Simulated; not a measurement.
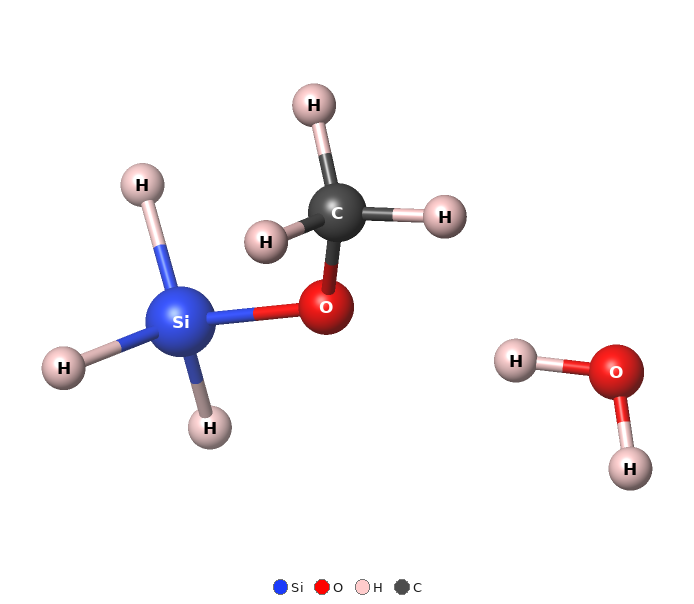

The geometry was computed by an optimisation with PBE0-D4/def2-TZVP. Properties computed with RKS PBE0-D4/def2-TZVPP.

Computed properties:

The species is CH₈O₂Si.
- HOMO energy (Kohn–Sham orbital): −8.32 eV
- LUMO energy (Kohn–Sham orbital): −0.05 eV
- HOMO–LUMO gap: 8.27 eV
- dispersion correction: −14.2 kJ/mol

Timing: the PBE0-D4/def2-TZVPP run behind this (12 atoms in its input) took 1.9 s of wall time on 4 threads of Arm Neoverse V2. The host was shared, so the time is rough. The program was a development build.
